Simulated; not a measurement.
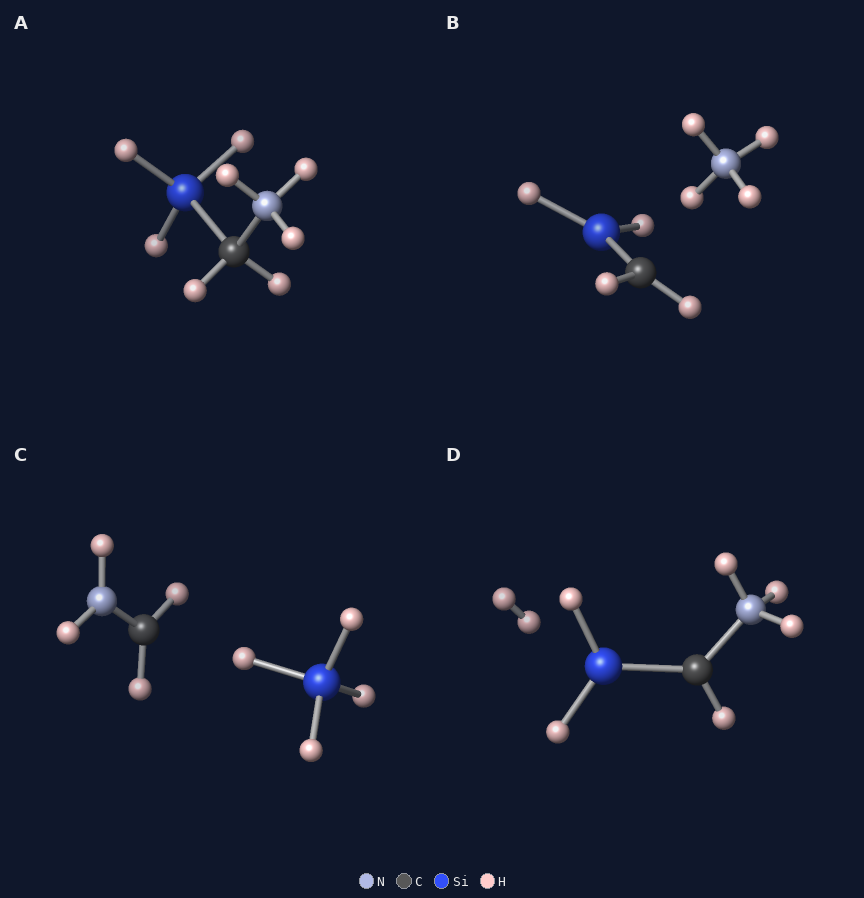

4 stationary structures of one formula. Charge +1, singlet. Geometries: PBE0-D4/def2-TZVP. Electronic energies: B3LYP-D4/def2-TZVPP, without zero-point energy. No frequency run is at hand to confirm each as a minimum. Each is one conformer, not always the lowest.

Which is lowest in energy, and by how much?

A is lowest; B lies 22.8 kcal/mol above it, C lies 27.0 kcal/mol above it, D lies 52.2 kcal/mol above it.

Timing: 4 timed runs behind this (B3LYP-D4/def2-TZVPP; inputs of 11 atoms) needed 2.5 to 2.8 s of wall time each, on 2 threads of Arm Neoverse V2. The hosts were shared with other jobs. The program was a development build.
